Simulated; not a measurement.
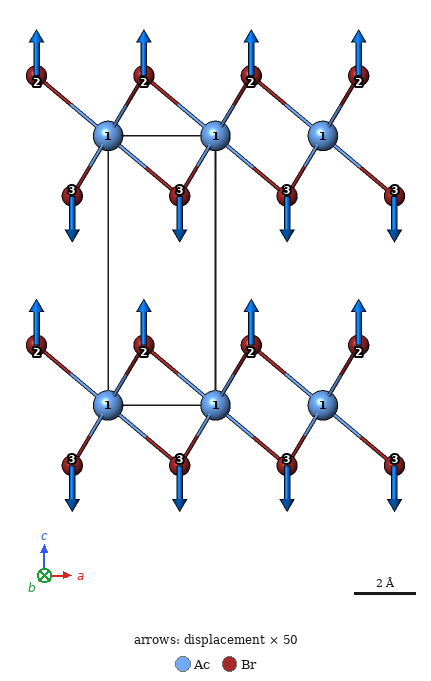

A relaxation of solid AcBr₂ (built on the CdI2 type). The starting structure is drawn; blue arrows show the displacements (the part carried along by the change of the cell is left out), 50 times their true length.

The picture is a ball-and-stick view of the cell of the calculation, repeated 2 × 1 × 1 with one cell outlined, seen along the b axis.

Case: volume 43.222 Å^3/atom.

Method: DFT PBEsol, scalar-relativistic, plane waves, PAW.

The input:
```yaml
crystal:
  lattice:
    - [4.0996399464, 0.0, 0.0]
    - [-2.0498199732, 3.5503923399, 0.0]
    - [0.0, 0.0, 8.9085287091]
  atoms:
    - { symbol: Ac, position: [0.0, 0.0, 0.0] }
    - { symbol: Br, position: [0.3333333333, 0.6666666667, 0.223162588] }
    - { symbol: Br, position: [0.6666666667, 0.3333333333, 0.776837412] }
basis:
  ecutwfc: 600
  ecutrho_ratio: 5
kpoints:
  mp_grid: { grid: [8, 8, 4] }
hamiltonian:
  xc: pbesol
scf:
  occupations: { method: gaussian, width: 0.05 }
output:
  forces: true
  stress: true
  eigenvalues: true
relax:
  f_tol: 0.01
  max_steps: 40
  cell: { stress_tol: 0.1, fix: [volume] }
```

> Describe the change and its energy.

The energy falls by 3.8 meV per cell of the calculation in 3 accepted moves (4 points after the start). The largest force component goes from 0.11 to 0.0057 eV/Å. Pressure: 0.50 GPa at the start and −0.02 GPa at the end. The SCF was repeated once at an unchanged geometry on a basis and grid sized afresh for the cell, which shifted the energy by less than 0.05 meV per cell of the calculation at most. The largest moves relative to the cell, 0.031 Å, are those of Br2 and Br3. Br2 goes along +c. Ac stays in place. The drawn cell changes at constant volume: a = b 4.100 → 4.123 Å (+0.6 %), c 8.909 → 8.807 Å (−1.1 %). Some distances before and after: Ac1–Br2 3.091 → 3.107 Å. The space group stays P-3m1 (No. 164). The run took of the order of 80 core-seconds on a shared host.

Limits of the set-up: an odd number of electrons was run without spin polarisation, which fails if the electron would localise.
